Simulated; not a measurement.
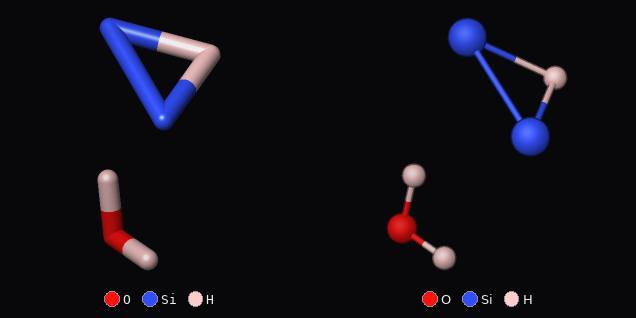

(Drawn from a calculation with the program.)

Both panels show the same species.

The species has charge −1 and is a spin singlet.

Question: Give the formula.

Answer: H₃OSi₂⁻, 6 atoms: 3 hydrogen, 1 oxygen and 2 silicon. Judged by distances it falls into 2 fragments: H2O, Si2H.

Question: How many atoms are distinct by symmetry?

Answer: 6: 1 O, 1 Si, 1 Si, 1 H, 1 H, 1 H.

Question: Which point group does it belong to?

Answer: C1.

Timing: the run behind this (6 atoms in its input) took 11 s (wall time) on 2 threads of AMD EPYC 9R45. The host was shared, and the program was a development build.
